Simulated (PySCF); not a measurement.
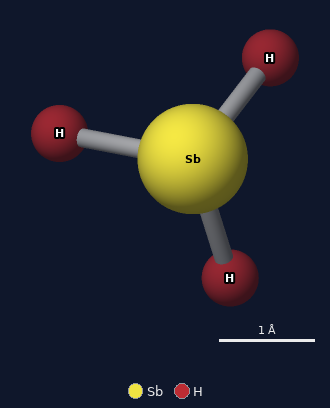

Figure 1. The structure as given in the input (ball-and-stick view, seen at a tilt). Sticks mark near contacts. Bond lengths as drawn: H–Sb 1.69 Å.

**Single-point calculation of SbH₃**

System: SbH₃, SMILES [H][Sb]([H])[H].
Method: RPA/STO-6G, RHF (PySCF 2.14.0).

The geometry comes from this level: GFN2-xTB.

Log:
```
converged SCF energy = -6285.40254907341

WARN: Even tempered Gaussians are generated as DF auxbasis for  H Sb

E(RPA) = -6285.4617030125  E_corr = -0.0592492626024514  E_hf = -6285.4024537499
E = -6285.4617983360 Eh
```

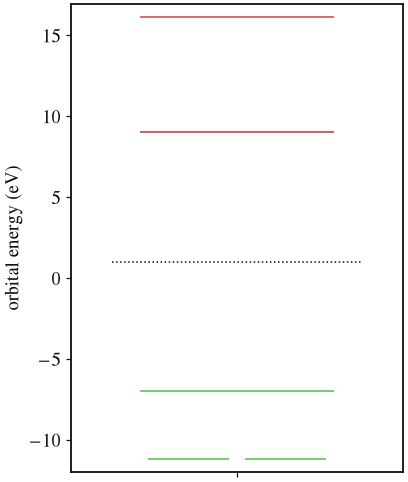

Figure 2. Orbital energies near the frontier (SCF reference); the dotted line parts filled from empty levels, and levels within 0.02 eV of each other stand side by side. Highest filled −6.99 eV, lowest empty 9.00 eV, 15.99 eV apart.

This output came from the following input.

Input file (calc.py):
```python
from pyscf import gto, scf
from pyscf.gw.rpa import RPA

system = gto.M(
    atom='input.xyz',
    charge=0,
    verbose=3,
    spin=0,
    max_memory=1860,
    basis='sto-6g',
)

mf = scf.RHF(system)
mf.conv_tol = 1e-10
mf.kernel()
if not mf.converged:
    mf = mf.newton().run(mf.mo_coeff, mf.mo_occ)

rpa = RPA(mf, frozen=18)
rpa.kernel()
e_exx = mf.e_tot
e_final = e_exx + rpa.e_corr
print('E = %.10f Eh' % e_final)
```

File input.xyz:
```
4

Sb    -0.005390     0.006960     0.745310
H      1.362810    -0.030960    -0.238400
H     -0.656650     1.191140    -0.261420
H     -0.700770    -1.167140    -0.245490
```

Run as:
```bash
OMP_NUM_THREADS=1 python calc.py
```

Key numbers:

```json
{"quantity": "outcome", "value": "converged"}
{"quantity": "total energy", "value": "−6285.461798 hartree"}
{"quantity": "SCF energy", "value": "−6285.402549 hartree"}
{"quantity": "correlation energy", "value": "−0.059249 hartree"}
{"quantity": "basis functions", "value": "30"}
{"quantity": "HOMO of the SCF reference", "value": "−6.99 eV"}
{"quantity": "LUMO of the SCF reference", "value": "9.00 eV"}
{"quantity": "hardware", "value": "1 thread of Arm Neoverse V1, 24 GiB of memory available, shared host"}
{"quantity": "wall time", "value": "2.1 s"}
{"quantity": "peak memory", "value": "0.13 GiB"}
```

Remarks:

The record of the run, not the program, notes: no relativistic term for heavy atoms.
